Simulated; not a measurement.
# YCu (CsCl type): from the first guess to the electronic structure, part 2 of 2

Task: find the zero-pressure cell of YCu (CsCl type) and describe its electrons. This structure was made by substitution into a known type, so it needn't be the compound's stable form.

DFT r²SCAN, scalar-relativistic, plane waves, PAW (the target; the first runs use scalar-relativistic PBE). The steps go on from the part before.

**8. The electronic structure**

Input file input.yaml:

```yaml
crystal:
  lattice:
    - [3.46625452, 0.0, 0.0]
    - [0.0, 3.46625452, 0.0]
    - [0.0, 0.0, 3.46625452]
  atoms:
    - { symbol: "Y", position: [0.0, 0.0, 0.0] }
    - { symbol: Cu, position: [0.5, 0.5, 0.5] }
basis:
  ecutwfc: 500
  ecutrho_ratio: 4
kpoints:
  mp_grid: { grid: [10, 10, 10] }
  band_path:
    path:
      - [[0.0, 0.0, 0.0], [0.0, 0.5, 0.0], [0.5, 0.5, 0.0], [0.0, 0.0, 0.0], [0.5, 0.5, 0.5], [0.0, 0.5, 0.0]]
      - [[0.5, 0.5, 0.5], [0.5, 0.5, 0.0]]
    npoints: 14
hamiltonian:
  xc: r2scan
scf:
  occupations: { method: gaussian, width: 0.05 }
  n_extra_bands: 13
output:
  forces: true
  stress: true
  eigenvalues: true
  populations: true
  dos: { projected: true, de: 0.02, nscf_kmesh: { grid: [15, 15, 15] } }
  bader: true
  write_density: true
  write_potential: true
  elf: true
  volumetric_format: npy
```

Started as:

```sh
> dft run input.yaml --threads 2 --pin off --max-ram 2662MiB --backend cpu --events-out ev --progress --plain --runs-dir out
```

Output:

```text
Warning: RAYON_NUM_THREADS=2 ignored (pool sized by the plan → 2); use --threads N
scf.n_extra_bands = 13 over 15 filled bands (N_el = 30.0): the run solves 28 bands
Engine: dft, aarch64-unknown-linux-gnu
Pseudopotentials: kind: paw
Pseudopotential: Y, paw, valence charge 11, recommended cutoff 500 eV (meta_gga), Y.paw
Pseudopotential: Cu, paw, valence charge 19, recommended cutoff 500 eV (meta_gga), Cu.paw
Functional definition: r2SCAN
  parameter k0 = 0.174
  parameter k1 = 0.065
  parameter a1 = 4.9479
  exchange = r2scan_x(k0 = k0, k1 = k1, a1 = a1)
  correlation = r2scan_c
Crystal: 2 atoms, lattice volume = 41.647 Å³
Basis set: ecut = 500 eV, 1021 PW (Γ), exchange–correlation on 108×108×108 points (64 copies of the dense FFT grid, shifted against one another)
Bands: 28, of which v1, the nominal top of the filled ones, is band 15 counted from 1 (14 counted from 0)
Symmetry: 48 space group operations
Space group: Pm-3m (ITA 221), of the structure as read, at distance tolerance 3.5e-5 Å
k-points: 56 of 1000
Non-local potential: Y, projectors of the file, l = 0: 3, l = 1: 2, l = 2: 2, l = 3: 1
Non-local potential: Cu, projectors of the file, l = 0: 3, l = 1: 2, l = 2: 3, l = 3: 1
PAW form: soft (Blöchl's): semilocal exchange-correlation on the pseudo side does not see the compensation charge
PAW frozen core: Y, regenerated for the run's functional (the file was generated under x = pbe(κ = 0.804, μ = 0.2195149727645171), c = pbe(β = 0.06672455060314922))
PAW frozen core: Cu, regenerated for the run's functional (the file was generated under x = pbe(κ = 0.804, μ = 0.2195149727645171), c = pbe(β = 0.06672455060314922))
PAW one-centre angular grid: Y, 590 points (default); XC on 160 Gauss nodes
PAW one-centre angular grid: Cu, 590 points (default); XC on 160 Gauss nodes
Initial density: superposition of atomic densities (neutral atoms: chi_scale 0, normalization atom), corrected by the library's trained network
Initial wavefunctions: pseudopotential atomic-orbital guess
Functional: x = r2scan, c = r2scan; τ floored in thin density (d = 2e-4 eV/Å³)
SCF iter   1: F=—  HF=-10491.430207 eV  |F-HF|=—  |Δ(HF+E_count)|=         —  Δρ=2.86e-2  dr2=2.72e-1  dr2_τ=4.89e-3  ethr=1.77e-3  ⟨swp⟩=5.6  Hψ=6941  notcnv=0  defer=62
preconditioner: auto → Resta (q_TF=auto, 2.583 Å⁻¹)  ε∞=2.9  [insulator: Δε(μ)=0.145 eV  Ē_g=18.878 eV  σ=0.050 eV  W_gap=0.92  n_scr=18 (ndim 8)  ℏωp=25.7 eV  f_vac=0.000  D(μ)=0.36/eV (n_scr^D=0)  ε∞_Penn≈2.9]
SCF iter   2: F=—  HF=-10491.497789 eV  |F-HF|=—  |Δ(HF+E_count)|=   6.76e-2  Δρ=3.85e-2  dr2=3.79e-1  dr2_τ=3.77e-3  ethr=9.06e-4  ⟨swp⟩=2.0  Hψ=2729  notcnv=0  defer=357
SCF iter   3: F=—  HF=-10491.430130 eV  |F-HF|=—  |Δ(HF+E_count)|=   6.77e-2  Δρ=6.85e-3  dr2=1.00e-2  dr2_τ=2.60e-4  ethr=9.06e-4  ⟨swp⟩=2.3  Hψ=2308  notcnv=0  defer=357
SCF iter   4: F=—  HF=-10491.428921 eV  |F-HF|=—  |Δ(HF+E_count)|=   1.21e-3  Δρ=7.93e-3  dr2=2.15e-2  dr2_τ=2.75e-4  ethr=3.35e-5  ⟨swp⟩=2.1  Hψ=2411  notcnv=0  defer=357
SCF iter   5: F=—  HF=-10491.426206 eV  |F-HF|=—  |Δ(HF+E_count)|=   2.72e-3  Δρ=7.44e-4  dr2=2.97e-4  dr2_τ=4.58e-6  ethr=3.35e-5  ⟨swp⟩=2.0  Hψ=1913  notcnv=0  defer=357
SCF iter   6: F=—  HF=-10491.426210 eV  |F-HF|=—  |Δ(HF+E_count)|=   3.80e-6  Δρ=6.31e-4  dr2=1.21e-4  dr2_τ=4.25e-7  ethr=9.89e-7  ⟨swp⟩=2.6  Hψ=1786  notcnv=0  defer=357
SCF iter   7: F=—  HF=-10491.426199 eV  |F-HF|=—  |Δ(HF+E_count)|=   1.01e-5  Δρ=8.66e-5  dr2=1.87e-6  dr2_τ=3.80e-8  ethr=4.03e-7  ⟨swp⟩=1.4  Hψ=1331  notcnv=0  defer=357
SCF iter   8: F=—  HF=-10491.426199 eV  |F-HF|=—  |Δ(HF+E_count)|=   4.28e-7  Δρ=1.47e-5  dr2=1.05e-7  dr2_τ=7.55e-10  ethr=6.23e-9  ⟨swp⟩=2.2  Hψ=1601  notcnv=0  defer=357
SCF iter   9: F=-10491.426199 eV  HF=-10491.426199 eV  |F-HF|=1.66e-8  |Δ(HF+E_count)|=   7.94e-9  Δρ=5.86e-6  dr2=2.04e-8  dr2_τ=1.93e-10  ethr=3.33e-10  ⟨swp⟩=11.5  Hψ=9036  notcnv=0
SCF 1 converged in 9 iterations: F = -10491.426199 eV  dr2 = 2.04e-8
NSCF: frozen V_eff on 86 k-points
NSCF: frozen V_eff on 120 k-points
SCF converged after 9 iterations
Free energy (F): -10491.426199 eV
Harris-Foulkes:  -10491.426199 eV  (|F-HF|=1.66e-8)
Internal energy: -10491.425740 eV  (E = F + TS)
E sigma→0 (E₀):  -10491.425969 eV
Entropy (-TS):   -0.000459 eV (-0.230 meV/atom)
Fermi energy:    12.322039 eV
--- Per-component energies (eV) ---
  E_band       = -569.632714
  E_kinetic    = 604.508859
  E_local      = -5708.268301  (includes V_loc(G=0)·N_el)
  E_nonlocal   = 441.392738
  E_hartree    = 2477.375265
  E_xc         = -251.794425
  E_vxc        = -347.263100  (∫ρ·V_xc dr)
  E_paw        = -4517.294712  (= ΣΔE_a)
  E_vpaw       = -536.271975  (= ΣTr[D̂ρ^β])
  E_aug_tail   = 0.000152  (compensation charges beyond the density's cutoff)
  E_vtau       = 21.506984  (kinetic-family band-sum trace: ∫τ·v_τ [+ j·A + Jᵃ·Aᵃ] dr)
  E_ewald      = -3536.890254
  E_core_change = -0.455061  (= ΣΔE_core)
  E_smearing   = -0.000459  (= −TS)
  E_closure    = -0.000000  (closes the sum)
  Σ components = -10491.426199   (vs F -10491.426199, Δ=0.00e0)
--- Forces (eV/Å), atoms counted from 1 ---
  atom   1  Y      0.00000000     0.00000000     0.00000000
  atom   2  Cu     0.00000000    -0.00000000    -0.00000000
  max |Σ_I F_I| component: 2.10e-29 eV/Å
--- Stress (GPa, compression-positive) ---
       -0.001771       0.000000       0.000000
       -0.000000      -0.001771       0.000000
        0.000000       0.000000      -0.001771
  P = ⅓ Tr σ = -0.0018 GPa (-0.018 kbar)
--- Band table (eV; the first three rows and the last of 56) ---
  k-point 0: bands = ["-104.3402", "-60.1492", "-60.1492", "-60.1492", "-31.9393", "-11.0863", "-11.0863", "-11.0863", "5.4780", "8.5971", "8.5971", "9.3633", "9.3633", "9.3633", "12.9909", "12.9909", "17.3706", "17.3706", "17.3706", "18.5733", "18.5733", "18.5733", "24.9201", "26.3286", "26.3286", "27.8731", "27.8731", "27.8731"]
  k-point 1: bands = ["-104.3402", "-60.1493", "-60.1492", "-60.1492", "-31.9359", "-11.1314", "-11.0825", "-11.0825", "5.6490", "8.6322", "8.6468", "9.3565", "9.3565", "9.3706", "12.9812", "12.9860", "16.6266", "16.6266", "17.3699", "18.0912", "19.4325", "19.4325", "25.1632", "25.3208", "26.8334", "28.1092", "28.1092", "29.1647"]
  k-point 2: bands = ["-104.3402", "-60.1496", "-60.1492", "-60.1492", "-31.9270", "-11.2476", "-11.0724", "-11.0724", "6.1412", "8.7267", "8.7727", "9.3397", "9.3397", "9.3898", "12.7596", "12.9722", "15.6614", "15.6614", "17.3682", "17.4342", "20.7568", "20.7568", "23.7148", "25.5035", "28.5588", "28.5588", "28.7359", "30.9009"]
  k-point 55: bands = ["-104.3401", "-60.1501", "-60.1501", "-60.1501", "-31.8362", "-11.4046", "-11.4046", "-11.4046", "9.1015", "9.1015", "9.1015", "9.6705", "9.6705", "10.5429", "10.5429", "10.5429", "14.0075", "18.8099", "18.8099", "19.1121", "19.1121", "19.1121", "23.7090", "23.7090", "23.7090", "24.7243", "35.6602", "35.6602"]
--- Löwdin populations: 2 sites ---
  site symbol       q [e]
     0      Y     11.0980
     1     Cu     18.6761
  spilling = 0.007528 (of n_electrons = 30.000000)
--- Bader charges: 2 sites ---
  site symbol  charge [e]  shift [e]
     0      Y      1.5059     0.0000
     1     Cu     -1.5059     0.0000
  estimated error of the sums over rays = 1.8e-4 e
```

Run time: 16 s. Hardware: 2 threads of Arm Neoverse V1, shared host; peak memory 0.45 GiB.

In short: volume 20.823 Å³/atom, pressure 0.00 GPa, a metal on this mesh.

From the band file, the three levels under and over the Fermi level at the path's corners (eV, zero at the Fermi level):

```csv
point,filled,empty
Γ,-2.96 -2.96 -2.96,0.67 0.67 5.05
X,-3.02 -2.88 -2.18,0.60 1.93 1.93
M,-3.25 -2.66 -2.12,0.49 0.49 1.14
R,-1.78 -1.78 -1.78,1.69 6.49 6.49
```

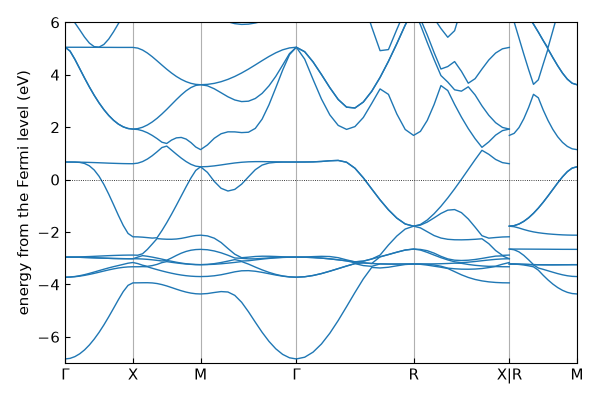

Bands along the path. Levels are joined in order of energy over 14 intervals a leg, so crossings can look like kinks. Deeper bands lie below the window.

Counts of states by energy window, in eV from the Fermi level:

| from | to | total | Cu 3d | Y 4d | Cu 4s | Y 5s |
| --- | --- | --- | --- | --- | --- | --- |
| -7 | -6 | 0.09 | 0.00 | 0.00 | 0.04 | 0.05 |
| -6 | -5 | 0.27 | 0.00 | 0.01 | 0.12 | 0.12 |
| -5 | -4 | 0.94 | 0.20 | 0.22 | 0.32 | 0.16 |
| -4 | -3 | 6.97 | 6.10 | 0.56 | 0.17 | 0.10 |
| -3 | -2 | 3.75 | 3.16 | 0.29 | 0.19 | 0.07 |
| -2 | -1 | 0.60 | 0.10 | 0.32 | 0.05 | 0.10 |
| -1 | 0 | 1.36 | 0.13 | 0.83 | 0.04 | 0.19 |
| 0 | 1 | 1.92 | 0.13 | 1.45 | 0.04 | 0.02 |
| 1 | 2 | 1.08 | 0.03 | 0.91 | 0.03 | 0.02 |
| 2 | 3 | 1.78 | 0.04 | 1.43 | 0.05 | 0.13 |
| 3 | 4 | 1.86 | 0.05 | 1.40 | 0.07 | 0.12 |
| 4 | 5 | 1.31 | 0.03 | 1.01 | 0.03 | 0.03 |
| 5 | 6 | 0.57 | 0.00 | 0.18 | 0.13 | 0.07 |

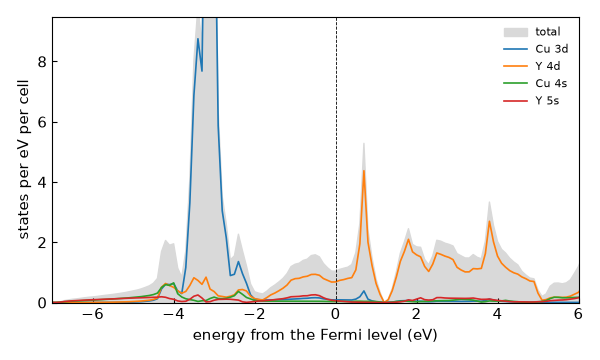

Total and projected density of states, in bins of 0.1 eV; the range shown is -7 to 6 eV. The tallest peak, 18 states per eV at -3.2 eV, runs off the scale.

The projection uses the shells of the potentials' files: it has no valence p orbitals on Y, Cu, so such weight is missing from the shares.

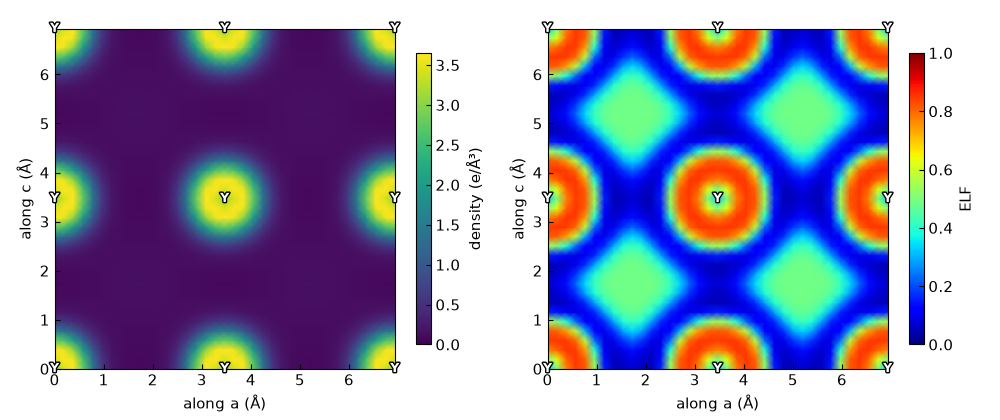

Density (left) and ELF (right) in a lattice plane of the grid's cell (edges 3.47 and 3.47 Å, at 0.000 of the third edge), which holds Y. Only atoms in the plane are labelled. Both are smooth fields of the valence electrons: close to the nuclei they are not physical.

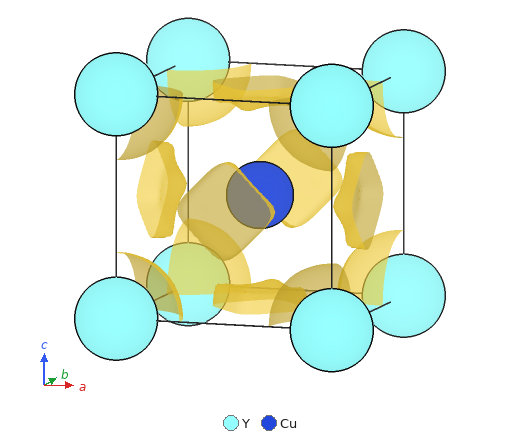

Surface of ELF = 0.43, drawn in one cell.

Maxima of ELF outside the ion cores: 0.49 between the atoms, 1.8 Å from Cu.

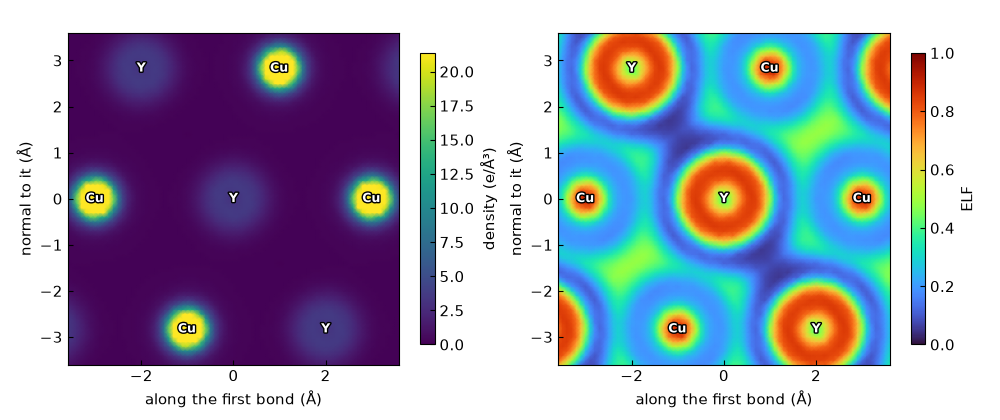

Density and ELF in the plane through atom 1 (Y) and two of its nearest Cu neighbours; the density scale stops at 21.36 e/Å³.

**9. Results**

What follows sums up all 2 parts. Changes of volume or cell count from the first structure of part 1.

| quantity | value |
| --- | --- |
| space group | Pm-3m (No. 221) |
| conventional cell | a = 3.466 Å, b = 3.466 Å, c = 3.466 Å, α = 90.00°, β = 90.00°, γ = 90.00° |
| volume | 20.823 Å³/atom |
| pressure | 0.00 GPa |
| gap | none (metal) |
| states at the Fermi level | 1.0 per eV per cell |
| Bader charges | Y +1.51; Cu -1.51 e |
| highest ELF outside the cores | 0.49, about 1.8 Å from Cu |

What this shows: From the first run shown, the volume went from 20.97 to 20.82 Å³/atom (-0.7 %) in 5 runs, where the pressure is zero within 0.01 GPa. It comes out metallic; the largest share of the states at the Fermi level is Y 4d (78 % of the projected weight). Y gives up the most charge, +1.51 e by Bader's partition.
